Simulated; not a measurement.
Consider Cl2Sn···CH4.

```yaml
atoms:
  - { symbol: Sn, position_ang: [-1.7501, -1.2420, -0.2012] }
  - { symbol: Cl, position_ang: [-0.1595, -2.9495, 0.2049] }
  - { symbol: Cl, position_ang: [-1.3027, -0.9004, -2.5020] }
  - { symbol: H, position_ang: [0.4022, 1.0402, -0.5676] }
  - { symbol: C, position_ang: [0.6354, 1.0123, 0.4981] }
  - { symbol: H, position_ang: [1.4368, 1.7238, 0.6978] }
  - { symbol: H, position_ang: [-0.2374, 1.3004, 1.0872] }
  - { symbol: H, position_ang: [0.9754, 0.0153, 0.7829] }
```

The reactant side of a reaction path; geometry: PBE0-D4/def2-TZVP; core potentials replace the inner electrons of Sn.

Computed with RKS PBE0-D4/def2-TZVPP.

What will maps of the electron density and electron localisation function show?

Answer. Sn–Cl (2.37 Å): ρ is about 0.57 e/Å³ halfway; the ELF peaks at about 0.80 in the valence shell of Cl, 0.9 Å from its nucleus, and drops to about 0.15 between the two atoms.

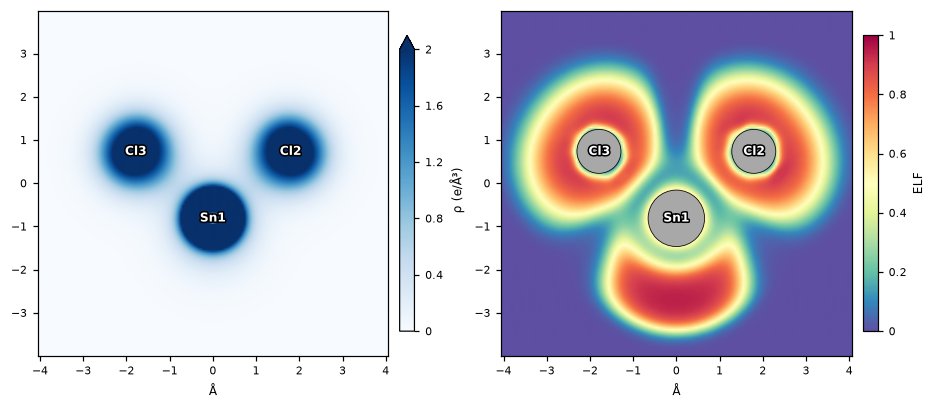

Computed electron density and electron localisation function on the plane of atoms Cl2, Sn1 and Cl3, in this order. Grey discs cover the atomic cores in the ELF map. 

Run time: the PBE0-D4/def2-TZVPP run behind this (8 atoms in its input) needed 3.7 s on 4 threads of Intel Xeon at 2.7 GHz. Command: `dft run in.yaml --threads 4 --pin off --events-out ev --progress --plain --max-ram 9574MiB`. The host was shared with other jobs. The program was a development build.
